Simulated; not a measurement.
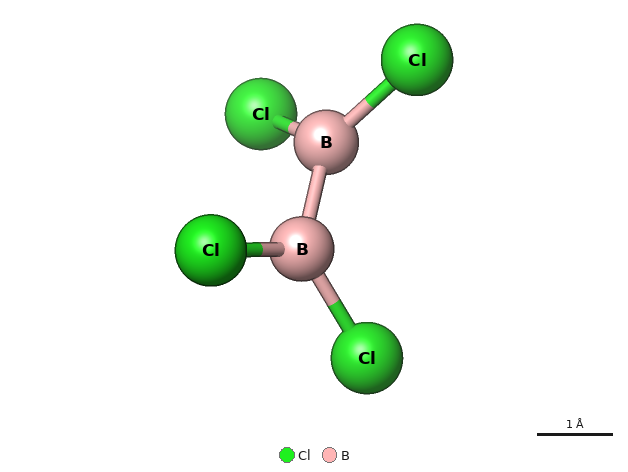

Ball-and-stick drawing of a structure.

**Give the formula.**

B2Cl4, 6 atoms: 2 boron and 4 chlorine.

**How many bonds of each kind are drawn?**

4 B–Cl, 1 B–B.

**How many sets of symmetry-equivalent atoms are there?**

2: 4 Cl, 2 B.

**Give a SMILES string for it.**

ClB(Cl)B(Cl)Cl

**What is the point group of this geometry?**

D2d.

More results for the same structure follow; atom numbers are the same in all pictures, views and colours differ. Computed geometry: PBE0-D4/def2-TZVP optimisation.

### Vibrations

Harmonic vibrations computed with RKS PBE0-D4/def2-TZVP at a stationary point of the same level.

**List the wavenumbers.**

12 modes: 25, 93, 94, 170, 288, 406, 496, 497, 742, 941, 941, 1155 cm⁻¹.

### Levels of theory compared

Program: an electronic-structure code.

Tabulate HOMO energy (eV), HOMO–LUMO gap (eV) at these levels: B3LYP-D4/def2-TZVPP; CAM-B3LYP-D4/def2-TZVPP; HSE06 (plane-wave form)-D4/def2-TZVPP; r2SCAN0-D4/def2-TZVPP; ωB97M-V/def2-SVP; ωB97X-V/def2-TZVPP.

```csv
level,HOMO energy (eV),HOMO–LUMO gap (eV)
B3LYP-D4/def2-TZVPP,−8.25,6.11
CAM-B3LYP-D4/def2-TZVPP,−9.85,9.04
HSE06 (plane-wave form)-D4/def2-TZVPP,−8.07,5.70
r2SCAN0-D4/def2-TZVPP,−8.68,6.83
ωB97M-V/def2-SVP,−10.42,10.86
ωB97X-V/def2-TZVPP,−10.84,11.08
```

### Charges

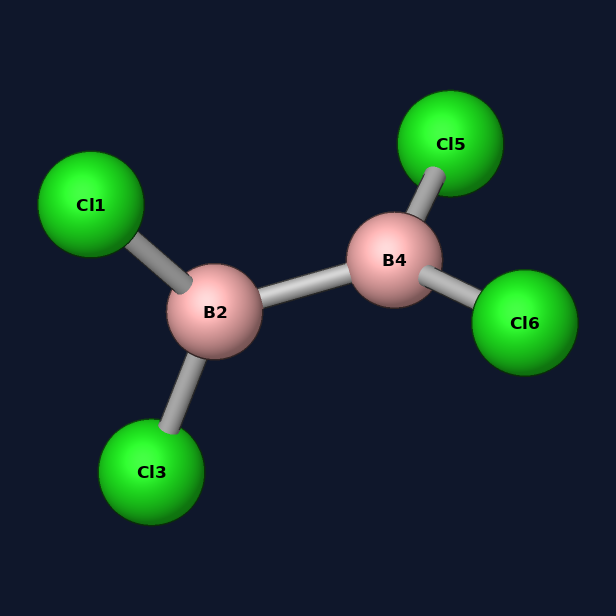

The questions are on Mulliken charges. Method: RKS PBE0-D4/def2-TZVP.

List the Mulliken charges.

| atom | value (e) |
| --- | --- |
| Cl1 | −0.08 |
| B2 | 0.16 |
| Cl3 | −0.08 |
| B4 | 0.16 |
| Cl5 | −0.08 |
| Cl6 | −0.08 |

Mulliken values depend strongly on the basis set and can even reverse the polarity of a bond.

Cost: 8 timed runs behind this (inputs of 6 atoms) took 4.5 s to 1.8 min of wall time each (median 7 s), on 4 threads of Arm Neoverse V1. Among them: wB97M-V/def2-SVP single point, 4.8 s; CAM-B3LYP-D4/def2-TZVPP single point, 5.5 s; B3LYP-D4/def2-TZVPP single point, 6.5 s; wB97X-V/def2-TZVPP single point, 10 s; PBE0-D4/def2-TZVP vibrational analysis, 63 s; PBE0-D4/def2-TZVP relaxation, 1.8 min. Each time covers all that its run computed. The hosts were shared, so the times are rough. The program was a development build.
